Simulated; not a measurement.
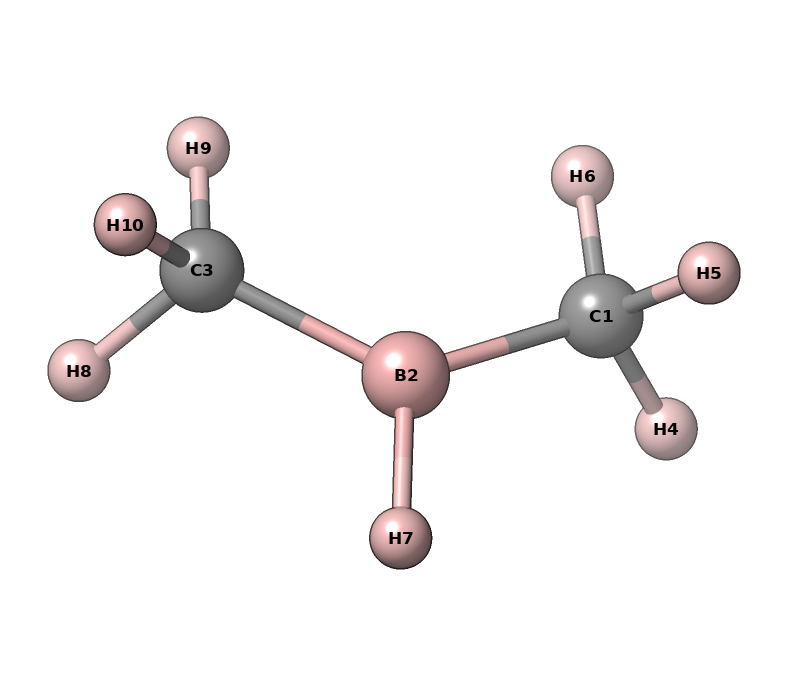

Source: calculation with the program.

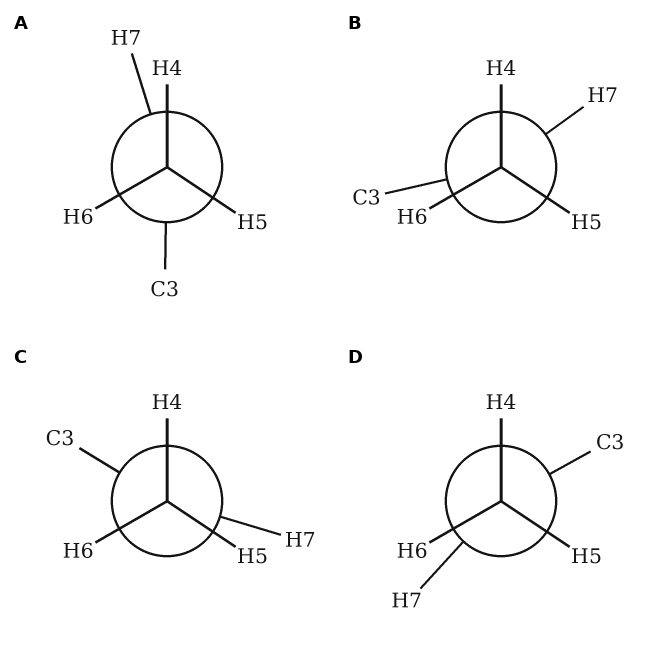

Distant atoms are faded towards the background colour. Bonds that would overlap in a projection are set slightly apart. Geometry: atoms displaced at random (about 0.05 Å) from a stationary point of GFN2-xTB.

Q: Which Newman projection shows the view along C1–B2, with C1 in front?

A: B. The torsion angle H4–C1–B2–C3 is −119°, anticlinal.

Time and hardware: the CCSD(T)/def2-TZVPP run behind this (10 atoms in its input) took 75 s on 4 threads (processor not recorded). The program was a development build.
